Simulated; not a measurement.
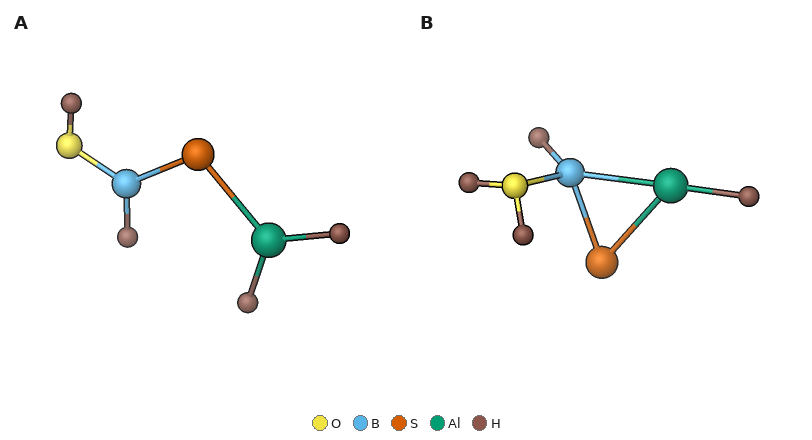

2 stationary structures of one formula. Geometries: PBE-D4/def2-SVP. Electronic energies: PBE-D4/def2-SVP, without zero-point energy. No frequency run is at hand to confirm each as a minimum. Each is one conformer, not always the lowest.

### Which structure is the most stable?

A is lowest (Cs); B lies 55.4 kcal/mol above it (C1).

Timing: of two timed runs behind this (inputs of 8 atoms), the shorter took 10 s of wall time and the longer 39 s, on 2 threads of Intel Xeon 6975P-C. The hosts were shared, so the times are rough. The program was a development build.
